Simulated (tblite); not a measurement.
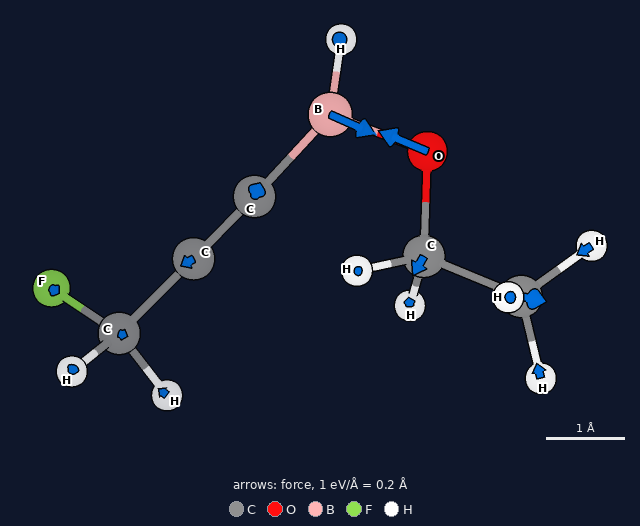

Starting geometry of C5H8BFO with the computed forces as blue arrows. Style: ball-and-stick. Shown at a tilt.

Level of theory: GFN2-xTB geometry optimisation, gas phase in tblite. 

### Is this structure relaxed? If not, where do the atoms go?

It isn't relaxed: the largest force vector, on the O atom, is 3.73 eV/Å. The final displacements have little in common with the starting forces (cosine between the two patterns 0.22). After 102 geometry steps the energy has fallen by 23.5 kcal/mol. An H atom moves most after the best rigid fit: 0.89 Å. Largest moves by element: H 0.89 Å, O 0.30 Å, B 0.28 Å, C 0.26 Å, F 0.25 Å. Near-neighbour distances that change, for instance: B–O 1.477 → 1.327 Å, C–H 1.126 → 1.087 Å, B–C 1.557 → 1.528 Å, C–O 1.385 → 1.412 Å. Bond angles that change, for instance: C–O–B 112.6° → 125.1°, C–B–H 112.8° → 120.3°, O–B–C 118.6° → 123.8°. Groups turn about C–C by about 40°. The run took 0.9 s on 1 thread of Arm Neoverse N1, on a shared host.
